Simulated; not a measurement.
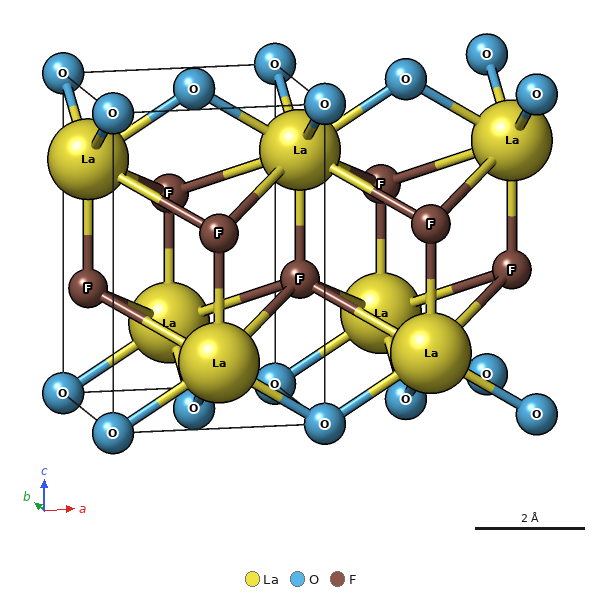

Fig. 1: The structure as given in the input (ball-and-stick view of the cell of the calculation, repeated 2 × 1 × 1, seen slightly off an axis).

LaOF: single-point calculation (part 1 of 2)

- system: LaOF (6 atoms in the cell)
- method: DFT, PBE, plane waves, PAW, spin-orbit coupling, Ueff = 2 eV on La f

The structure was built on a prototype by a generator; it need not be a known phase.

**Input file**
```yaml
crystal:
  lattice:
    - [4.020488483, 0.0, 0.0]
    - [0.0, 4.020488483, 0.0]
    - [0.0, 0.0, 6.0171757314]
  atoms:
    - { symbol: La, position: [0.5, 0.0, 0.2060346902] }
    - { symbol: La, position: [0.0, 0.5, 0.7939653098] }
    - { symbol: O, position: [0.0, 0.0, 0.0] }
    - { symbol: O, position: [0.5, 0.5, 0.0] }
    - { symbol: F, position: [0.5, 0.0, 0.6097578263] }
    - { symbol: F, position: [0.0, 0.5, 0.3902421737] }
basis:
  ecutwfc: 420
  ecutrho_ratio: 12
kpoints:
  mp_grid: { grid: [6, 6, 4] }
hamiltonian:
  xc: pbe
  hubbard: { sites: [{ species: La, l: f, u_eff: 2.0 }], double_counting: amf }
scf:
  occupations: { method: gaussian, width: 0.05 }
  convergence: { dr2_threshold: 1.0e-11 }
output:
  forces: true
  stress: true
  write_density: true
  write_potential: true
  elf: true
  volumetric_format: npy
magnetization:
  noncollinear: true
  spin_orbit: true
```

Machine: 8 threads of Arm Neoverse N1, 98 GiB of memory available, shared host.

Run as:
```bash
dft run input.yaml --threads 8 --pin off --max-ram 15360MiB --backend cpu --events-out ev --progress --plain --runs-dir out
```

**Log**
```
La: projections on atomic orbitals take those of the free atom [Kr 4d10] 4f0 5s2 5p6 5d1 6s2, of charge +0.00 (hamiltonian.pseudopotentials.projection_atoms); the dataset's partial waves leave at most 8.5e-6 of an orbital's norm unspanned inside its sphere
O: projections on atomic orbitals take those of the free atom [He] 2s2 2p4, of charge +0.00 (hamiltonian.pseudopotentials.projection_atoms); the dataset's partial waves leave at most 1.5e-11 of an orbital's norm unspanned inside its sphere
F: projections on atomic orbitals take those of the free atom [He] 2s2 2p5, of charge +0.00 (hamiltonian.pseudopotentials.projection_atoms); the dataset's partial waves leave at most 2.6e-12 of an orbital's norm unspanned inside its sphere
Engine: dft, aarch64-unknown-linux-gnu
Pseudopotentials: kind: paw_fr
Pseudopotential: La, paw_fr, valence charge 11, recommended cutoff 420 eV (normal), La.paw#standard-fr
Pseudopotential: O, paw_fr, valence charge 6, recommended cutoff 420 eV (normal), O.paw#standard-fr
Pseudopotential: F, paw_fr, valence charge 7, recommended cutoff 420 eV (normal), F.paw#standard-fr
Functional definition: PBE
  parameter kappa = 0.804
  parameter beta = 0.06672455060314922
  exchange = pbe_x(kappa = kappa, mu = beta*pi^2/3)
  correlation = pbe_c(beta = beta)
non-collinear run that drives no moment, with spin-orbit: no starting moment large enough to seed its density (crystal.atoms[].spin), no starting occupations that ask for one, no magnetisation constraint and no magnetic field, so the semilocal B_xc is pinned to zero
Crystal: 6 atoms, lattice volume = 97.264 Å³
Basis set: ecut = 420 eV, 1893 PW (Γ), exchange–correlation on 96×96×144 points (8 copies of the dense FFT grid, shifted against one another)
Bands: 60, of which v1, the nominal top of the filled ones, is band 48 counted from 1 (47 counted from 0)
Symmetry: 16 space group operations + 16 with time reversal
Magnetic group: BNS 129.412 (UNI 1072), of the structure as read, at distance tolerance 4.6e-5 Å
k-points: 30 of 144
Projection manifold: j_resolved (fully-relativistic pseudo-atomic orbitals)
Non-local potential: La, projectors of the file, l = 0: 3, l = 1: 4, l = 2: 4, l = 3: 6
Non-local potential: O, projectors of the file, l = 0: 2, l = 1: 4, l = 2: 2
Non-local potential: F, projectors of the file, l = 0: 2, l = 1: 4, l = 2: 2
PAW form: soft (Blöchl's): semilocal exchange-correlation on the pseudo side does not see the compensation charge
PAW one-centre angular grid: La, 590 points (default); XC on 64 Gauss nodes
PAW one-centre angular grid: O, 110 points (default); XC on 64 Gauss nodes
PAW one-centre angular grid: F, 110 points (default); XC on 64 Gauss nodes
Initial density: superposition of atomic densities (chi_scale 0.1, normalization cell, long waves kept (reshape's long-wave potential 0.13 eV rms))
Initial wavefunctions: pseudopotential atomic-orbital guess
Functional: x = pbe(κ = 0.804, μ = 0.2195149727645171), c = pbe(β = 0.06672455060314922)
SCF iter   1: F=—  HF=-15292.290536 eV  |F-HF|=—  |Δ(HF+E_count)|=         —  Δρ=5.18e-1  dr2=3.94e2  dr2_m=0.00e0 (ungated)  ethr=3.10e-3  |M|=0.00e0 ∫|m|=0.00e0 μB  |m|>n=0.0e0 m-floor=0.0e0 τ_xc=0.0e0  β_m=0.30  ⟨swp⟩=4.0  Hψ=9486  notcnv=0
preconditioner: auto → Kerker (q_TF=auto, 2.425 Å⁻¹)  [metal: Δε(μ)=0.017 eV  Ē_g=10.649 eV  σ=0.050 eV  W_gap=0.19  n_scr=20 (ndim 8)  ℏωp=25.0 eV  f_vac=0.000  D(μ)=24.42/eV (n_scr^D=504)]
spin=Noncollinear: Kerker preconditioning applied to the charge; magnetization (m_x, m_y, m_z) channels mix plain (no charge-response kernel on spin).
SCF iter   2: F=—  HF=-15280.863311 eV  |F-HF|=—  |Δ(HF+E_count)|=    1.14e1  Δρ=1.63e-1  dr2=2.03e1  dr2_m=0.00e0 (ungated)  ethr=3.10e-3  |M|=0.00e0 ∫|m|=0.00e0 μB  |m|>n=0.0e0 m-floor=0.0e0 τ_xc=0.0e0  β_m=0.27  ⟨swp⟩=16.6  Hψ=16331  notcnv=0  defer=56
preconditioner: auto → Resta (q_TF=auto, 2.425 Å⁻¹)  ε∞=3.6  [insulator: Δε(μ)=7.332 eV  Ē_g=15.572 eV  σ=0.050 eV  W_gap=1.00  n_scr=20 (ndim 8)  ℏωp=25.0 eV  f_vac=0.000  D(μ)=0.00/eV (n_scr^D=0)  ε∞_Penn≈3.6]
spin=Noncollinear: Resta preconditioning applied to the charge; magnetization (m_x, m_y, m_z) channels mix plain (no charge-response kernel on spin).
SCF iter   3: F=—  HF=-15276.838374 eV  |F-HF|=—  |Δ(HF+E_count)|=    4.02e0  Δρ=9.41e-2  dr2=7.39e0  dr2_m=0.00e0 (ungated)  ethr=3.10e-3  |M|=0.00e0 ∫|m|=0.00e0 μB  |m|>n=0.0e0 m-floor=0.0e0 τ_xc=0.0e0  β_m=0.53  ⟨swp⟩=5.4  Hψ=4209  notcnv=0  defer=136
SCF iter   4: F=—  HF=-15274.577630 eV  |F-HF|=—  |Δ(HF+E_count)|=    2.26e0  Δρ=1.83e-2  dr2=3.53e-1  dr2_m=0.00e0 (ungated)  ethr=3.10e-3  |M|=0.00e0 ∫|m|=0.00e0 μB  |m|>n=0.0e0 m-floor=0.0e0 τ_xc=0.0e0  β_m=0.63  ⟨swp⟩=9.4  Hψ=5692  notcnv=0  defer=191
SCF iter   5: F=—  HF=-15274.523551 eV  |F-HF|=—  |Δ(HF+E_count)|=   5.41e-2  Δρ=6.76e-3  dr2=5.99e-2  dr2_m=0.00e0 (ungated)  ethr=7.36e-4  |M|=0.00e0 ∫|m|=0.00e0 μB  |m|>n=0.0e0 m-floor=0.0e0 τ_xc=0.0e0  β_m=0.68  ⟨swp⟩=8.6  Hψ=4894  notcnv=0  defer=250
SCF iter   6: F=—  HF=-15274.526326 eV  |F-HF|=—  |Δ(HF+E_count)|=   2.77e-3  Δρ=5.35e-3  dr2=3.46e-2  dr2_m=0.00e0 (ungated)  ethr=1.25e-4  |M|=0.00e0 ∫|m|=0.00e0 μB  |m|>n=0.0e0 m-floor=0.0e0 τ_xc=0.0e0  β_m=0.71  ⟨swp⟩=6.3  Hψ=3625  notcnv=0  defer=191
SCF iter   7: F=—  HF=-15274.527286 eV  |F-HF|=—  |Δ(HF+E_count)|=   9.60e-4  Δρ=3.36e-3  dr2=1.47e-2  dr2_m=0.00e0 (ungated)  ethr=7.21e-5  |M|=0.00e0 ∫|m|=0.00e0 μB  |m|>n=0.0e0 m-floor=0.0e0 τ_xc=0.0e0  β_m=0.84  ⟨swp⟩=3.4  Hψ=2538  notcnv=0  defer=176
SCF iter   8: F=—  HF=-15274.524752 eV  |F-HF|=—  |Δ(HF+E_count)|=   2.53e-3  Δρ=1.95e-3  dr2=5.86e-3  dr2_m=0.00e0 (ungated)  ethr=3.07e-5  |M|=0.00e0 ∫|m|=0.00e0 μB  |m|>n=0.0e0 m-floor=0.0e0 τ_xc=0.0e0  β_m=0.92  ⟨swp⟩=5.0  Hψ=2911  notcnv=0  defer=171
SCF iter   9: F=—  HF=-15274.523417 eV  |F-HF|=—  |Δ(HF+E_count)|=   1.33e-3  Δρ=1.21e-3  dr2=2.20e-3  dr2_m=0.00e0 (ungated)  ethr=1.22e-5  |M|=0.00e0 ∫|m|=0.00e0 μB  |m|>n=0.0e0 m-floor=0.0e0 τ_xc=0.0e0  β_m=0.96  ⟨swp⟩=4.8  Hψ=2985  notcnv=0  defer=163
SCF iter  10: F=—  HF=-15274.522565 eV  |F-HF|=—  |Δ(HF+E_count)|=   8.52e-4  Δρ=8.38e-5  dr2=5.57e-6  dr2_m=0.00e0 (ungated)  ethr=4.59e-6  |M|=0.00e0 ∫|m|=0.00e0 μB  |m|>n=0.0e0 m-floor=0.0e0 τ_xc=0.0e0  β_m=0.98  ⟨swp⟩=5.1  Hψ=3716  notcnv=0  defer=184
SCF iter  11: F=—  HF=-15274.522581 eV  |F-HF|=—  |Δ(HF+E_count)|=   1.62e-5  Δρ=1.46e-5  dr2=2.75e-7  dr2_m=0.00e0 (ungated)  ethr=1.16e-8  |M|=0.00e0 ∫|m|=0.00e0 μB  |m|>n=0.0e0 m-floor=0.0e0 τ_xc=0.0e0  β_m=0.99  ⟨swp⟩=2.4  Hψ=3253  notcnv=0  defer=159
SCF iter  12: F=—  HF=-15274.522675 eV  |F-HF|=—  |Δ(HF+E_count)|=   9.38e-5  Δρ=5.08e-6  dr2=2.09e-8  dr2_m=0.00e0 (ungated)  ethr=5.73e-10  |M|=0.00e0 ∫|m|=0.00e0 μB  |m|>n=0.0e0 m-floor=0.0e0 τ_xc=0.0e0  β_m=1.00  ⟨swp⟩=2.1  Hψ=3085  notcnv=0  defer=156
SCF iter  13: F=—  HF=-15274.522675 eV  |F-HF|=—  |Δ(HF+E_count)|=   2.19e-8  Δρ=8.61e-7  dr2=7.95e-10  dr2_m=0.00e0 (ungated)  ethr=4.36e-11  |M|=0.00e0 ∫|m|=0.00e0 μB  |m|>n=0.0e0 m-floor=0.0e0 τ_xc=0.0e0  β_m=1.00  ⟨swp⟩=2.1  Hψ=2976  notcnv=0  defer=156
SCF iter  14: F=—  HF=-15274.522675 eV  |F-HF|=—  |Δ(HF+E_count)|=  4.11e-10  Δρ=4.16e-7  dr2=1.45e-10  dr2_m=0.00e0 (ungated)  ethr=1.66e-12  |M|=0.00e0 ∫|m|=0.00e0 μB  |m|>n=0.0e0 m-floor=0.0e0 τ_xc=0.0e0  β_m=0.92  ⟨swp⟩=2.1  Hψ=3062  notcnv=0  defer=155
SCF iter  15: F=-15274.522675 eV  HF=-15274.522675 eV  |F-HF|=5.46e-12  |Δ(HF+E_count)|=  1.46e-11  Δρ=1.02e-7  dr2=7.34e-12  dr2_m=0.00e0 (ungated)  ethr=1.00e-12  |M|=0.00e0 ∫|m|=0.00e0 μB  |m|>n=0.0e0 m-floor=0.0e0 τ_xc=0.0e0  ⟨swp⟩=28.1  Hψ=18306  notcnv=0
SCF 1 converged in 15 iterations: F = -15274.522675 eV  dr2 = 7.34e-12
  greatest PAW one-centre occupation: 0.973 electrons in one spin orbital (limit 2), on the La atom at site 1 (counted from 0), in its partial waves of l = 0
```

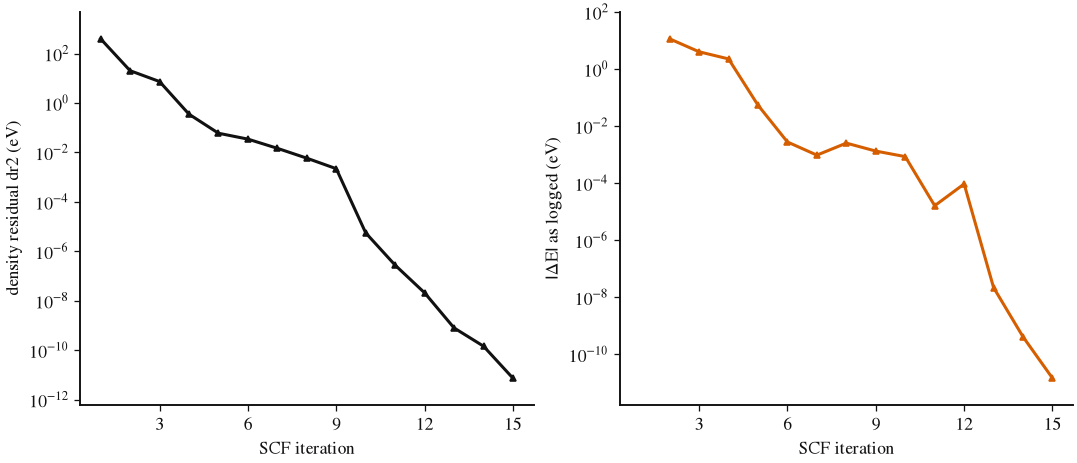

Fig. 2: Convergence of the self-consistent field: density residual dr2 and size of the energy change against the SCF iteration. The residual falls at every step.

```
SCF converged after 15 iterations
Magnetization: |M| = 0.0000 μB,  M = (+0.0000, +0.0000, +0.0000) μB
Absolute magnetization: 0.0000 μB (∫|m|)
  site 0: m = (+0.0000, +0.0000, +0.0000) μB, |m| = 0.0000 μB  (R = 0.97 Å)
  site 1: m = (+0.0000, +0.0000, +0.0000) μB, |m| = 0.0000 μB  (R = 0.97 Å)
  site 2: m = (+0.0000, +0.0000, +0.0000) μB, |m| = 0.0000 μB  (R = 0.97 Å)
  site 3: m = (+0.0000, +0.0000, +0.0000) μB, |m| = 0.0000 μB  (R = 0.97 Å)
  site 4: m = (+0.0000, +0.0000, +0.0000) μB, |m| = 0.0000 μB  (R = 1.00 Å)
  site 5: m = (+0.0000, +0.0000, +0.0000) μB, |m| = 0.0000 μB  (R = 1.00 Å)
Free energy (F): -15274.522675 eV
Harris-Foulkes:  -15274.522675 eV  (|F-HF|=5.46e-12)
Internal energy: -15274.522675 eV  (E = F + TS)
E sigma→0 (E₀):  -15274.522675 eV
Fermi energy:    10.009194 eV
--- Per-component energies (eV) ---
  E_band       = -95.105942
  E_kinetic    = 1150.820402
  E_local      = -2461.928868  (includes V_loc(G=0)·N_el)
  E_nonlocal   = 434.582534
  E_hartree    = 902.901595
  E_xc         = -589.160444
  E_vxc        = -692.087321  (∫ρ·V_xc dr)
  E_hubbard    = -0.000744  (on-site DFT+U / exact-exchange correction)
  E_vhub       = -0.001488  (the Hubbard potential's part of the band-sum identity)
  E_paw        = -11560.919260  (= ΣΔE_a)
  E_vpaw       = -332.294474  (= ΣTr[D̂ρ^β])
  E_aug_tail   = -0.000017  (compensation charges beyond the density's cutoff)
  E_ewald      = -3150.817872
  E_smearing   = -0.000000  (= −TS)
  E_closure    = 0.000000  (closes the sum)
  Σ components = -15274.522675   (vs F -15274.522675, Δ=0.00e0)
DFT+U double counting: amf (around mean field; hamiltonian.hubbard.double_counting)
```

Time and hardware: the run behind this (6 atoms in its input) took 41 s (wall time) on 8 threads of Arm Neoverse N1. The machine was shared with other jobs. The program was a development build.
